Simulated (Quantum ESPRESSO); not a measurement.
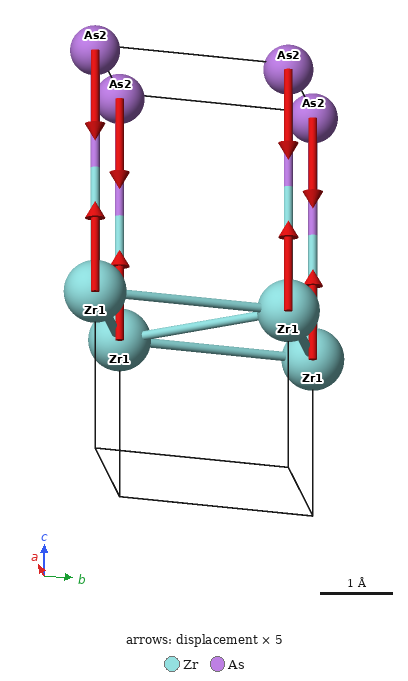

A relaxation of crystalline ZrAs (a generated structure, set up in P6mm). The starting structure is drawn; red arrows show the displacements (the part carried along by the change of the cell is left out), 5 times their true length.

A ball-and-stick model of the cell of the calculation, seen from a free direction.

The run lets cell and atoms move.

Computed with Kohn-Sham DFT of a periodic cell, PBEsol, PseudoDojo 0.4.1 SR PBEsol standard in Quantum ESPRESSO.

Input file:
```
&CONTROL
  calculation = 'vc-relax'
  prefix = 'pwscf'
  outdir = './tmp'
  pseudo_dir = './pseudo'
  tprnfor = .true.
  tstress = .true.
  disk_io = 'low'
  nstep = 40
  forc_conv_thr = 0.0004
  etot_conv_thr = 1d-05
/
&SYSTEM
  ibrav = 0
  nat = 2
  ntyp = 2
  ecutwfc = 84
  nbnd = 21
  occupations = 'smearing'
  smearing = 'fd'
  degauss = 0.00367493
/
&ELECTRONS
  conv_thr = 4d-10
  electron_maxstep = 120
  mixing_beta = 0.5
/
&IONS
  ion_dynamics = 'bfgs'
/
&CELL
  cell_dynamics = 'bfgs'
  press = 0
  press_conv_thr = 0.3
/
ATOMIC_SPECIES
Zr    91.2240 Zr.upf
As    74.9216 As.upf
CELL_PARAMETERS angstrom
   2.9485508000    0.0000000000    0.0000000000
  -1.4742754000    2.5535199000    0.0000000000
   0.0000000000    0.0000000000    5.8100822700
ATOMIC_POSITIONS crystal
Zr     0.0000000000    0.0000000000    0.3886288900
As     0.0000000000    0.0000000000    0.9860846100
K_POINTS automatic
10 10 5 0 0 0
```

Launched with:
```bash
OMP_NUM_THREADS=1 pw.x -in pw.in > pw.out
```

**Describe the change and its energy.**

The largest moves relative to the cell, 0.26 Å, are those of Zr1 and As2. Zr1 goes along +c. Largest moves by element: Zr 0.26 Å, As 0.26 Å. The drawn cell changes as follows: a = b 2.949 → 3.054 Å (+3.6 %), c 5.810 → 5.336 Å (−8.2 %); the volume changes by −1.5 %. Near-neighbour distances that change, for instance: Zr1–As2 3.471 → 2.668 Å, Zr1–As2 (another image) 2.339 → 2.668 Å, Zr1–Zr1 2.949 → 3.054 Å. The space group (tolerance 0.01 Å) goes from P6mm (No. 183) to P6/mmm (No. 191). The energy falls by 576 meV per atom in 13 geometry steps. Largest force component: 4.7 eV/Å at the start, 0.0017 eV/Å at the end. The pressure goes from 12.21 to −0.01 GPa.

Run time: the PBEsol cell relaxation behind this (2 atoms in its input) took 12 min of wall time on one thread of Arm Neoverse V1. The host was shared with other jobs. Quantum ESPRESSO was version 7.5.
